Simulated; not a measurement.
## Run report: BAsH3, molecular dynamics (part 1 of 3)

System: BAsH3, multiplicity 2.
Method: UKS PBE0-D4/def2-SVP.

It belongs to a series of runs on one base structure; here: dynamics from the highest image of the converged band. Figures and captions count atoms from 1; the log counts them from 0 in places.

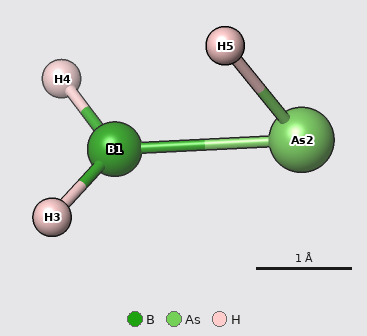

**Figure 1.** The structure as given in the input (ball-and-stick view, seen at a tilt; atoms are numbered from 1 in the order of the input). Bond lengths as drawn: As–B 1.98 Å, As–H 1.57 Å and B–H 1.21 Å.

### The input
```yaml
crystal:
  periodic: [false, false, false]
  atoms:
    - { symbol: B, position_ang: [-0.08809, -0.457361, 0.237179] }
    - { symbol: As, position_ang: [1.049903, 1.164833, 0.272177] }
    - { symbol: H, position_ang: [-1.148236, -0.468859, 0.821573] }
    - { symbol: H, position_ang: [0.21535, -1.397819, -0.461959] }
    - { symbol: H, position_ang: [-0.028916, 1.159196, -0.868971] }
magnetization:
  spin_polarized: true
  initial_magnetization: 1
basis:
  gaussian: { orbitals: def2-SVP }
hamiltonian:
  xc: pbe0
  dispersion: d4
md:
  timestep: 0.5
  n_steps: 200
  ensemble: nve
  temperature: 300.0
  initial_velocities: maxwell_boltzmann
  seed: 13080
```

Launched with:
```bash
dft run input.yaml --threads 1 --pin off --max-ram 2048MiB --backend cpu --events-out ev --progress --plain --runs-dir out
```

### Output
```
Engine: dft, x86_64-unknown-linux-gnu
Functional definition: PBE0
  parameter a = 0.25
  parameter kappa = 0.804
  parameter beta = 0.06672455060314922
  exchange = (1 - a)*pbe_x(kappa = kappa, mu = beta*pi^2/3) + a*exact_x
  correlation = pbe_c(beta = beta)
659 factors; integrals over basis functions are off by at most 3.5e-4 eV
mean field evaluation 1: about -61547.0174 eV, gradient 1.3e1 eV
mean field evaluation 2: about -61546.8478 eV, gradient 1.4e1 eV
mean field evaluation 4: about -61548.1895 eV, gradient 6.1e-1 eV
mean field evaluation 8: about -61548.1976 eV, gradient 9.1e-3 eV
mean field evaluation 16: about -61548.1976 eV, gradient 2.6e-5 eV
mean field -61548.19759873 eV, -2261.8545428865 hartree, gradient 2.6e-5 eV, S^2 0.754536; 0 other end points of the search recorded, 0 dependent functions left out
the calculation of the forces begins
reference -61548.19761876 eV, -2261.8545436226 hartree; 21, 20 occupied and 40, 41 virtual orbitals, 659 factors
md step     0: t =     0.00 fs  T =   300.0 K  F+E_penalty+E_count = -61548.25221584 eV  E_kin = 0.116334 eV  conserved = -61548.13588184 eV  (27 SCF iters)
these checks for a lower state are left out or cut short: starts, cluster_reference, orbital_swaps, neighbouring_geometries, increment
659 factors; integrals over basis functions are off by at most 3.4e-4 eV
mean field -61548.19719386 eV, -2261.8545280080 hartree, gradient 9.4e-6 eV, S^2 0.754532; 0 other end points of the search recorded, 0 dependent functions left out
the calculation of the forces begins
reference -61548.19721392 eV, -2261.8545287449 hartree; 21, 20 occupied and 40, 41 virtual orbitals, 659 factors
md step     1: t =     0.50 fs  T =   298.9 K  F+E_penalty+E_count = -61548.25178877 eV  E_kin = 0.115910 eV  conserved = -61548.13587911 eV  (27 SCF iters)
[... from here on the SCF iterations and repeated set-up lines of each step are left out, up to the last step ...]
md step     2: t =     1.00 fs  T =   295.5 K  F+E_penalty+E_count = -61548.25044695 eV  E_kin = 0.114577 eV  conserved = -61548.13587041 eV  (27 SCF iters)
md step     3: t =     1.50 fs  T =   290.0 K  F+E_penalty+E_count = -61548.24832949 eV  E_kin = 0.112472 eV  conserved = -61548.13585729 eV  (27 SCF iters)
md step     4: t =     2.00 fs  T =   283.2 K  F+E_penalty+E_count = -61548.24564640 eV  E_kin = 0.109804 eV  conserved = -61548.13584195 eV  (27 SCF iters)
md step     5: t =     2.50 fs  T =   275.5 K  F+E_penalty+E_count = -61548.24264574 eV  E_kin = 0.106819 eV  conserved = -61548.13582628 eV  (27 SCF iters)
md step     6: t =     3.00 fs  T =   267.6 K  F+E_penalty+E_count = -61548.23957988 eV  E_kin = 0.103767 eV  conserved = -61548.13581239 eV  (27 SCF iters)
md step     7: t =     3.50 fs  T =   260.1 K  F+E_penalty+E_count = -61548.23667333 eV  E_kin = 0.100872 eV  conserved = -61548.13580178 eV  (26 SCF iters)
md step     8: t =     4.00 fs  T =   253.5 K  F+E_penalty+E_count = -61548.23409838 eV  E_kin = 0.098303 eV  conserved = -61548.13579545 eV  (27 SCF iters)
md step     9: t =     4.50 fs  T =   248.0 K  F+E_penalty+E_count = -61548.23195952 eV  E_kin = 0.096166 eV  conserved = -61548.13579381 eV  (27 SCF iters)
md step    10: t =     5.00 fs  T =   243.7 K  F+E_penalty+E_count = -61548.23028740 eV  E_kin = 0.094491 eV  conserved = -61548.13579646 eV  (26 SCF iters)
md step    11: t =     5.50 fs  T =   240.4 K  F+E_penalty+E_count = -61548.22904261 eV  E_kin = 0.093240 eV  conserved = -61548.13580282 eV  (26 SCF iters)
md step    12: t =     6.00 fs  T =   238.1 K  F+E_penalty+E_count = -61548.22812599 eV  E_kin = 0.092314 eV  conserved = -61548.13581184 eV  (26 SCF iters)
md step    13: t =     6.50 fs  T =   236.1 K  F+E_penalty+E_count = -61548.22739528 eV  E_kin = 0.091573 eV  conserved = -61548.13582227 eV  (27 SCF iters)
md step    14: t =     7.00 fs  T =   234.3 K  F+E_penalty+E_count = -61548.22668566 eV  E_kin = 0.090853 eV  conserved = -61548.13583269 eV  (26 SCF iters)
md step    15: t =     7.50 fs  T =   232.1 K  F+E_penalty+E_count = -61548.22583283 eV  E_kin = 0.089991 eV  conserved = -61548.13584159 eV  (27 SCF iters)
md step    16: t =     8.00 fs  T =   229.1 K  F+E_penalty+E_count = -61548.22469707 eV  E_kin = 0.088850 eV  conserved = -61548.13584752 eV  (27 SCF iters)
md step    17: t =     8.50 fs  T =   225.2 K  F+E_penalty+E_count = -61548.22318596 eV  E_kin = 0.087337 eV  conserved = -61548.13584910 eV  (27 SCF iters)
md step    18: t =     9.00 fs  T =   220.3 K  F+E_penalty+E_count = -61548.22127400 eV  E_kin = 0.085428 eV  conserved = -61548.13584591 eV  (27 SCF iters)
md step    19: t =     9.50 fs  T =   214.5 K  F+E_penalty+E_count = -61548.21901295 eV  E_kin = 0.083175 eV  conserved = -61548.13583770 eV  (27 SCF iters)
md step    20: t =    10.00 fs  T =   208.1 K  F+E_penalty+E_count = -61548.21653274 eV  E_kin = 0.080707 eV  conserved = -61548.13582532 eV  (28 SCF iters)
md step    21: t =    10.50 fs  T =   201.7 K  F+E_penalty+E_count = -61548.21402745 eV  E_kin = 0.078217 eV  conserved = -61548.13581058 eV  (27 SCF iters)
md step    22: t =    11.00 fs  T =   195.8 K  F+E_penalty+E_count = -61548.21172723 eV  E_kin = 0.075931 eV  conserved = -61548.13579601 eV  (27 SCF iters)
md step    23: t =    11.50 fs  T =   191.0 K  F+E_penalty+E_count = -61548.20985909 eV  E_kin = 0.074075 eV  conserved = -61548.13578439 eV  (27 SCF iters)
md step    24: t =    12.00 fs  T =   187.8 K  F+E_penalty+E_count = -61548.20860371 eV  E_kin = 0.072826 eV  conserved = -61548.13577812 eV  (27 SCF iters)
md step    25: t =    12.50 fs  T =   186.4 K  F+E_penalty+E_count = -61548.20805813 eV  E_kin = 0.072279 eV  conserved = -61548.13577891 eV  (26 SCF iters)
md step    26: t =    13.00 fs  T =   186.8 K  F+E_penalty+E_count = -61548.20821251 eV  E_kin = 0.072426 eV  conserved = -61548.13578677 eV  (27 SCF iters)
md step    27: t =    13.50 fs  T =   188.6 K  F+E_penalty+E_count = -61548.20894917 eV  E_kin = 0.073149 eV  conserved = -61548.13580036 eV  (27 SCF iters)
md step    28: t =    14.00 fs  T =   191.5 K  F+E_penalty+E_count = -61548.21006354 eV  E_kin = 0.074246 eV  conserved = -61548.13581719 eV  (27 SCF iters)
md step    29: t =    14.50 fs  T =   194.6 K  F+E_penalty+E_count = -61548.21130268 eV  E_kin = 0.075468 eV  conserved = -61548.13583434 eV  (27 SCF iters)
md step    30: t =    15.00 fs  T =   197.4 K  F+E_penalty+E_count = -61548.21241136 eV  E_kin = 0.076563 eV  conserved = -61548.13584873 eV  (26 SCF iters)
md step    31: t =    15.50 fs  T =   199.4 K  F+E_penalty+E_count = -61548.21317713 eV  E_kin = 0.077319 eV  conserved = -61548.13585829 eV  (27 SCF iters)
md step    32: t =    16.00 fs  T =   200.1 K  F+E_penalty+E_count = -61548.21346340 eV  E_kin = 0.077602 eV  conserved = -61548.13586189 eV  (27 SCF iters)
md step    33: t =    16.50 fs  T =   199.5 K  F+E_penalty+E_count = -61548.21322745 eV  E_kin = 0.077368 eV  conserved = -61548.13585944 eV  (27 SCF iters)
md step    34: t =    17.00 fs  T =   197.7 K  F+E_penalty+E_count = -61548.21252192 eV  E_kin = 0.076670 eV  conserved = -61548.13585169 eV  (27 SCF iters)
md step    35: t =    17.50 fs  T =   195.1 K  F+E_penalty+E_count = -61548.21148271 eV  E_kin = 0.075642 eV  conserved = -61548.13584028 eV  (27 SCF iters)
md step    36: t =    18.00 fs  T =   192.1 K  F+E_penalty+E_count = -61548.21030604 eV  E_kin = 0.074479 eV  conserved = -61548.13582655 eV  (27 SCF iters)
md step    37: t =    18.50 fs  T =   189.3 K  F+E_penalty+E_count = -61548.20922181 eV  E_kin = 0.073409 eV  conserved = -61548.13581254 eV  (27 SCF iters)
md step    38: t =    19.00 fs  T =   187.4 K  F+E_penalty+E_count = -61548.20846302 eV  E_kin = 0.072663 eV  conserved = -61548.13579989 eV  (27 SCF iters)
md step    39: t =    19.50 fs  T =   186.8 K  F+E_penalty+E_count = -61548.20823762 eV  E_kin = 0.072447 eV  conserved = -61548.13579045 eV  (27 SCF iters)
md step    40: t =    20.00 fs  T =   188.0 K  F+E_penalty+E_count = -61548.20870173 eV  E_kin = 0.072916 eV  conserved = -61548.13578538 eV  (27 SCF iters)
md step    41: t =    20.50 fs  T =   191.2 K  F+E_penalty+E_count = -61548.20993919 eV  E_kin = 0.074154 eV  conserved = -61548.13578560 eV  (29 SCF iters)
md step    42: t =    21.00 fs  T =   196.4 K  F+E_penalty+E_count = -61548.21194709 eV  E_kin = 0.076156 eV  conserved = -61548.13579146 eV  (27 SCF iters)
md step    43: t =    21.50 fs  T =   203.3 K  F+E_penalty+E_count = -61548.21463051 eV  E_kin = 0.078828 eV  conserved = -61548.13580275 eV  (27 SCF iters)
md step    44: t =    22.00 fs  T =   211.4 K  F+E_penalty+E_count = -61548.21780731 eV  E_kin = 0.081989 eV  conserved = -61548.13581824 eV  (27 SCF iters)
md step    45: t =    22.50 fs  T =   220.2 K  F+E_penalty+E_count = -61548.22122576 eV  E_kin = 0.085390 eV  conserved = -61548.13583606 eV  (27 SCF iters)
md step    46: t =    23.00 fs  T =   228.8 K  F+E_penalty+E_count = -61548.22459380 eV  E_kin = 0.088740 eV  conserved = -61548.13585419 eV  (27 SCF iters)
md step    47: t =    23.50 fs  T =   236.6 K  F+E_penalty+E_count = -61548.22761683 eV  E_kin = 0.091747 eV  conserved = -61548.13586961 eV  (28 SCF iters)
md step    48: t =    24.00 fs  T =   242.8 K  F+E_penalty+E_count = -61548.23004305 eV  E_kin = 0.094163 eV  conserved = -61548.13587961 eV  (28 SCF iters)
md step    49: t =    24.50 fs  T =   247.1 K  F+E_penalty+E_count = -61548.23170637 eV  E_kin = 0.095824 eV  conserved = -61548.13588204 eV  (28 SCF iters)
md step    50: t =    25.00 fs  T =   249.3 K  F+E_penalty+E_count = -61548.23256011 eV  E_kin = 0.096684 eV  conserved = -61548.13587590 eV  (27 SCF iters)
md step    51: t =    25.50 fs  T =   249.7 K  F+E_penalty+E_count = -61548.23269196 eV  E_kin = 0.096830 eV  conserved = -61548.13586180 eV  (28 SCF iters)
md step    52: t =    26.00 fs  T =   248.8 K  F+E_penalty+E_count = -61548.23231402 eV  E_kin = 0.096472 eV  conserved = -61548.13584216 eV  (27 SCF iters)
md step    53: t =    26.50 fs  T =   247.3 K  F+E_penalty+E_count = -61548.23172528 eV  E_kin = 0.095905 eV  conserved = -61548.13582075 eV  (28 SCF iters)
md step    54: t =    27.00 fs  T =   246.1 K  F+E_penalty+E_count = -61548.23125219 eV  E_kin = 0.095450 eV  conserved = -61548.13580212 eV  (27 SCF iters)
md step    55: t =    27.50 fs  T =   246.0 K  F+E_penalty+E_count = -61548.23117842 eV  E_kin = 0.095388 eV  conserved = -61548.13579045 eV  (27 SCF iters)
md step    56: t =    28.00 fs  T =   247.3 K  F+E_penalty+E_count = -61548.23168052 eV  E_kin = 0.095892 eV  conserved = -61548.13578847 eV  (28 SCF iters)
md step    57: t =    28.50 fs  T =   250.1 K  F+E_penalty+E_count = -61548.23278600 eV  E_kin = 0.096989 eV  conserved = -61548.13579672 eV  (27 SCF iters)
md step    58: t =    29.00 fs  T =   254.1 K  F+E_penalty+E_count = -61548.23436525 eV  E_kin = 0.098552 eV  conserved = -61548.13581337 eV  (28 SCF iters)
md step    59: t =    29.50 fs  T =   258.7 K  F+E_penalty+E_count = -61548.23615942 eV  E_kin = 0.100325 eV  conserved = -61548.13583475 eV  (28 SCF iters)
md step    60: t =    30.00 fs  T =   263.0 K  F+E_penalty+E_count = -61548.23783701 eV  E_kin = 0.101981 eV  conserved = -61548.13585627 eV  (28 SCF iters)
md step    61: t =    30.50 fs  T =   266.1 K  F+E_penalty+E_count = -61548.23906444 eV  E_kin = 0.103191 eV  conserved = -61548.13587360 eV  (28 SCF iters)
md step    62: t =    31.00 fs  T =   267.4 K  F+E_penalty+E_count = -61548.23957386 eV  E_kin = 0.103690 eV  conserved = -61548.13588355 eV  (28 SCF iters)
md step    63: t =    31.50 fs  T =   266.5 K  F+E_penalty+E_count = -61548.23921362 eV  E_kin = 0.103329 eV  conserved = -61548.13588441 eV  (30 SCF iters)
md step    64: t =    32.00 fs  T =   263.3 K  F+E_penalty+E_count = -61548.23797414 eV  E_kin = 0.102098 eV  conserved = -61548.13587652 eV  (28 SCF iters)
md step    65: t =    32.50 fs  T =   258.2 K  F+E_penalty+E_count = -61548.23598542 eV  E_kin = 0.100124 eV  conserved = -61548.13586142 eV  (29 SCF iters)
md step    66: t =    33.00 fs  T =   251.8 K  F+E_penalty+E_count = -61548.23349231 eV  E_kin = 0.097651 eV  conserved = -61548.13584175 eV  (27 SCF iters)
md step    67: t =    33.50 fs  T =   245.0 K  F+E_penalty+E_count = -61548.23081302 eV  E_kin = 0.094993 eV  conserved = -61548.13582050 eV  (27 SCF iters)
md step    68: t =    34.00 fs  T =   238.5 K  F+E_penalty+E_count = -61548.22829050 eV  E_kin = 0.092490 eV  conserved = -61548.13580079 eV  (27 SCF iters)
md step    69: t =    34.50 fs  T =   233.3 K  F+E_penalty+E_count = -61548.22624357 eV  E_kin = 0.090458 eV  conserved = -61548.13578538 eV  (28 SCF iters)
md step    70: t =    35.00 fs  T =   229.9 K  F+E_penalty+E_count = -61548.22492437 eV  E_kin = 0.089149 eV  conserved = -61548.13577582 eV  (28 SCF iters)
md step    71: t =    35.50 fs  T =   228.8 K  F+E_penalty+E_count = -61548.22448872 eV  E_kin = 0.088715 eV  conserved = -61548.13577329 eV  (28 SCF iters)
md step    72: t =    36.00 fs  T =   230.0 K  F+E_penalty+E_count = -61548.22497894 eV  E_kin = 0.089201 eV  conserved = -61548.13577784 eV  (28 SCF iters)
md step    73: t =    36.50 fs  T =   233.5 K  F+E_penalty+E_count = -61548.22632305 eV  E_kin = 0.090534 eV  conserved = -61548.13578858 eV  (28 SCF iters)
md step    74: t =    37.00 fs  T =   238.7 K  F+E_penalty+E_count = -61548.22834892 eV  E_kin = 0.092545 eV  conserved = -61548.13580361 eV  (28 SCF iters)
md step    75: t =    37.50 fs  T =   245.0 K  F+E_penalty+E_count = -61548.23081303 eV  E_kin = 0.094992 eV  conserved = -61548.13582091 eV  (28 SCF iters)
md step    76: t =    38.00 fs  T =   251.7 K  F+E_penalty+E_count = -61548.23343797 eV  E_kin = 0.097601 eV  conserved = -61548.13583743 eV  (28 SCF iters)
md step    77: t =    38.50 fs  T =   258.2 K  F+E_penalty+E_count = -61548.23595833 eV  E_kin = 0.100108 eV  conserved = -61548.13585037 eV  (28 SCF iters)
md step    78: t =    39.00 fs  T =   263.8 K  F+E_penalty+E_count = -61548.23816566 eV  E_kin = 0.102308 eV  conserved = -61548.13585730 eV  (28 SCF iters)
md step    79: t =    39.50 fs  T =   268.4 K  F+E_penalty+E_count = -61548.23994692 eV  E_kin = 0.104090 eV  conserved = -61548.13585666 eV  (28 SCF iters)
md step    80: t =    40.00 fs  T =   272.0 K  F+E_penalty+E_count = -61548.24130854 eV  E_kin = 0.105460 eV  conserved = -61548.13584821 eV  (28 SCF iters)
md step    81: t =    40.50 fs  T =   274.8 K  F+E_penalty+E_count = -61548.24237970 eV  E_kin = 0.106546 eV  conserved = -61548.13583328 eV  (28 SCF iters)
md step    82: t =    41.00 fs  T =   277.4 K  F+E_penalty+E_count = -61548.24339117 eV  E_kin = 0.107576 eV  conserved = -61548.13581478 eV  (28 SCF iters)
md step    83: t =    41.50 fs  T =   280.7 K  F+E_penalty+E_count = -61548.24463051 eV  E_kin = 0.108834 eV  conserved = -61548.13579656 eV  (28 SCF iters)
md step    84: t =    42.00 fs  T =   285.2 K  F+E_penalty+E_count = -61548.24638135 eV  E_kin = 0.110599 eV  conserved = -61548.13578285 eV  (27 SCF iters)
md step    85: t =    42.50 fs  T =   291.6 K  F+E_penalty+E_count = -61548.24885845 eV  E_kin = 0.113081 eV  conserved = -61548.13577710 eV  (30 SCF iters)
md step    86: t =    43.00 fs  T =   300.1 K  F+E_penalty+E_count = -61548.25215446 eV  E_kin = 0.116373 eV  conserved = -61548.13578128 eV  (28 SCF iters)
md step    87: t =    43.50 fs  T =   310.5 K  F+E_penalty+E_count = -61548.25621146 eV  E_kin = 0.120416 eV  conserved = -61548.13579502 eV  (28 SCF iters)
md step    88: t =    44.00 fs  T =   322.4 K  F+E_penalty+E_count = -61548.26082634 eV  E_kin = 0.125010 eV  conserved = -61548.13581588 eV  (29 SCF iters)
md step    89: t =    44.50 fs  T =   334.9 K  F+E_penalty+E_count = -61548.26568842 eV  E_kin = 0.129848 eV  conserved = -61548.13583993 eV  (28 SCF iters)
md step    90: t =    45.00 fs  T =   347.0 K  F+E_penalty+E_count = -61548.27044007 eV  E_kin = 0.134577 eV  conserved = -61548.13586268 eV  (28 SCF iters)
md step    91: t =    45.50 fs  T =   358.1 K  F+E_penalty+E_count = -61548.27474533 eV  E_kin = 0.138865 eV  conserved = -61548.13588027 eV  (29 SCF iters, 3 dispersion substeps)
md step    92: t =    46.00 fs  T =   367.4 K  F+E_penalty+E_count = -61548.27835016 eV  E_kin = 0.142460 eV  conserved = -61548.13589003 eV  (28 SCF iters, 3 dispersion substeps)
md step    93: t =    46.50 fs  T =   374.5 K  F+E_penalty+E_count = -61548.28112286 eV  E_kin = 0.145232 eV  conserved = -61548.13589109 eV  (29 SCF iters, 3 dispersion substeps)
md step    94: t =    47.00 fs  T =   379.6 K  F+E_penalty+E_count = -61548.28306804 eV  E_kin = 0.147184 eV  conserved = -61548.13588410 eV  (29 SCF iters, 3 dispersion substeps)
md step    95: t =    47.50 fs  T =   382.8 K  F+E_penalty+E_count = -61548.28431555 eV  E_kin = 0.148445 eV  conserved = -61548.13587100 eV  (29 SCF iters, 3 dispersion substeps)
md step    96: t =    48.00 fs  T =   384.8 K  F+E_penalty+E_count = -61548.28508967 eV  E_kin = 0.149235 eV  conserved = -61548.13585445 eV  (29 SCF iters, 3 dispersion substeps)
md step    97: t =    48.50 fs  T =   386.4 K  F+E_penalty+E_count = -61548.28566721 eV  E_kin = 0.149830 eV  conserved = -61548.13583739 eV  (29 SCF iters, 3 dispersion substeps)
md step    98: t =    49.00 fs  T =   388.1 K  F+E_penalty+E_count = -61548.28633210 eV  E_kin = 0.150510 eV  conserved = -61548.13582210 eV  (30 SCF iters, 3 dispersion substeps)
md step    99: t =    49.50 fs  T =   390.7 K  F+E_penalty+E_count = -61548.28733534 eV  E_kin = 0.151525 eV  conserved = -61548.13581053 eV  (29 SCF iters, 3 dispersion substeps)
md step   100: t =    50.00 fs  T =   394.7 K  F+E_penalty+E_count = -61548.28886287 eV  E_kin = 0.153059 eV  conserved = -61548.13580406 eV  (29 SCF iters, 3 dispersion substeps)
md step   101: t =    50.50 fs  T =   400.3 K  F+E_penalty+E_count = -61548.29101459 eV  E_kin = 0.155211 eV  conserved = -61548.13580323 eV  (29 SCF iters, 3 dispersion substeps)
md step   102: t =    51.00 fs  T =   407.4 K  F+E_penalty+E_count = -61548.29379530 eV  E_kin = 0.157987 eV  conserved = -61548.13580795 eV  (29 SCF iters, 3 dispersion substeps)
md step   103: t =    51.50 fs  T =   416.0 K  F+E_penalty+E_count = -61548.29711641 eV  E_kin = 0.161299 eV  conserved = -61548.13581757 eV  (30 SCF iters, 3 dispersion substeps)
md step   104: t =    52.00 fs  T =   425.4 K  F+E_penalty+E_count = -61548.30080695 eV  E_kin = 0.164976 eV  conserved = -61548.13583097 eV  (30 SCF iters, 3 dispersion substeps)
md step   105: t =    52.50 fs  T =   435.3 K  F+E_penalty+E_count = -61548.30463260 eV  E_kin = 0.168786 eV  conserved = -61548.13584665 eV  (31 SCF iters, 3 dispersion substeps)
md step   106: t =    53.00 fs  T =   444.7 K  F+E_penalty+E_count = -61548.30832081 eV  E_kin = 0.172458 eV  conserved = -61548.13586269 eV  (40 SCF iters, 3 dispersion substeps)
md step   107: t =    53.50 fs  T =   453.1 K  F+E_penalty+E_count = -61548.31159145 eV  E_kin = 0.175714 eV  conserved = -61548.13587729 eV  (31 SCF iters, 3 dispersion substeps)
md step   108: t =    54.00 fs  T =   459.8 K  F+E_penalty+E_count = -61548.31418936 eV  E_kin = 0.178301 eV  conserved = -61548.13588823 eV  (32 SCF iters, 3 dispersion substeps)
md step   109: t =    54.50 fs  T =   464.2 K  F+E_penalty+E_count = -61548.31591847 eV  E_kin = 0.180025 eV  conserved = -61548.13589372 eV  (32 SCF iters, 3 dispersion substeps)
md step   110: t =    55.00 fs  T =   466.2 K  F+E_penalty+E_count = -61548.31667121 eV  E_kin = 0.180779 eV  conserved = -61548.13589245 eV  (31 SCF iters, 3 dispersion substeps)
```

The PBE0-D4/def2-SVP dynamics run behind this (5 atoms in its input) needed 7.6 min of wall time on one thread of AMD EPYC 7R43 (Zen 3), with a peak memory of 0.15 GiB. The host was shared, so the time is rough. The program was a development build.
